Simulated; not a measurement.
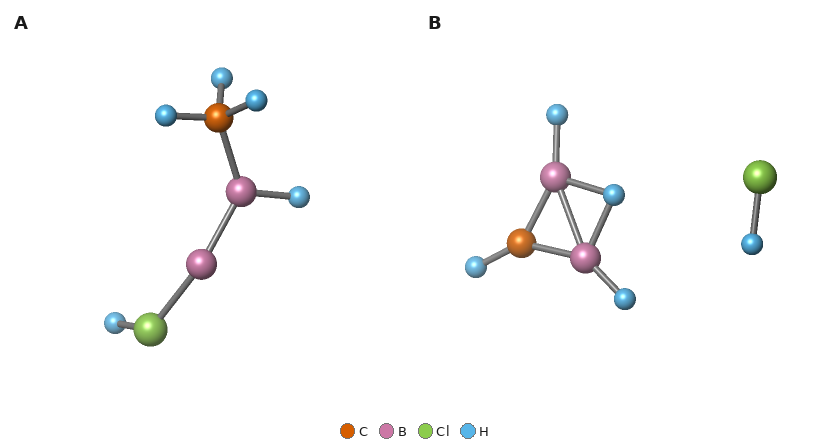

2 stationary structures of one formula. Geometries: PBE0-D4/def2-TZVP. Electronic energies: B3LYP-D4/def2-TZVPP, without zero-point energy. No frequency run is at hand to confirm each as a minimum. Each is one conformer, not always the lowest.

**Which structure is the most stable?**

B is lowest; A lies 2.917 eV above it.

Give E(B) − E(A) in eV at these levels too: B3LYP-D4/def2-TZVPP; RHF-CCSD(T) (frozen core)/def2-TZVPP; PBE-D4/def2-TZVPP; PBE0-D4/def2-TZVPP; PBE0-D4/def2-TZVP; ωB97M-V/def2-TZVPP; r2SCAN-D4/def2-TZVPP.

| level | E(B) − E(A) (eV) |
| --- | --- |
| B3LYP-D4/def2-TZVPP | −2.917 |
| RHF-CCSD(T) (frozen core)/def2-TZVPP | −3.181 |
| PBE-D4/def2-TZVPP | −2.652 |
| PBE0-D4/def2-TZVPP | −2.967 |
| PBE0-D4/def2-TZVP | −2.959 |
| ωB97M-V/def2-TZVPP | −3.310 |
| r2SCAN-D4/def2-TZVPP | −2.862 |

Timing: 14 timed runs behind this (inputs of 9 atoms) took 2.1 to 68 s of wall time each (median 4.4 s), on 2 threads of Arm Neoverse V1. The hosts were shared with other jobs. The program was a development build.
